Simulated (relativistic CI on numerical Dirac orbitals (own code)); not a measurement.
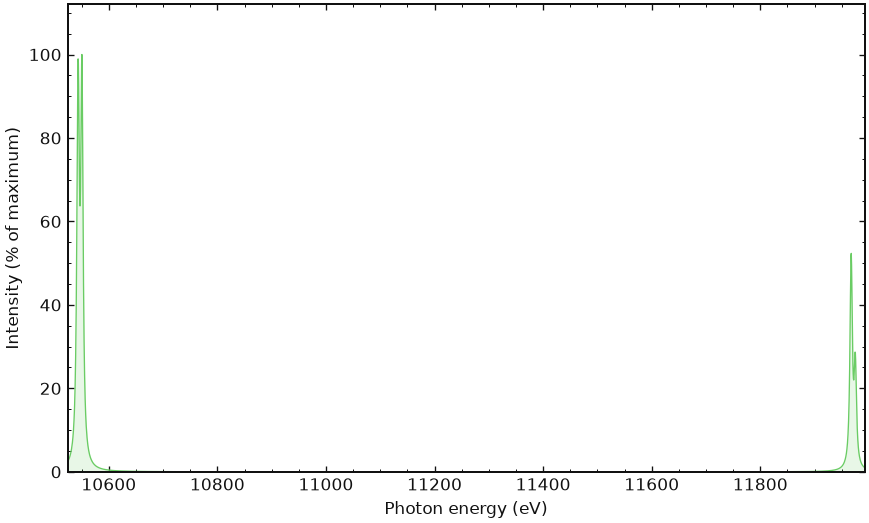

L₂,₃ X-ray absorption of Re⁷⁺, [Xe] 4f¹⁴, in a field of D3d symmetry with 10Dq = 59,450, Dσ = 110, Dτ = −260 cm⁻¹. Multiplet model: relativistic Dirac–Coulomb–Breit theory, one configuration a step, Slater integrals scaled by 0.9, 300 K, Voigt broadening (Lorentzian 5 eV, Gaussian 1 eV full widths), computed with a radial Dirac CI code.

> What does the spectrum show?

The main maxima lie at 10543.7 eV (99), 10550.5 eV (100), 11967.3 eV (52) and 11974.7 eV (29), heights in % of the largest; the centroid is at 10958.2 eV. The lower edge holds 0.71 of the intensity (branching ratio, edges parted at 11259 eV), and the core spin-orbit splitting of the orbitals is 1450 eV. The ground state has S = 0.00.

Limits of the model: free-ion energies, so absolute edge positions are off by a few eV from solids.
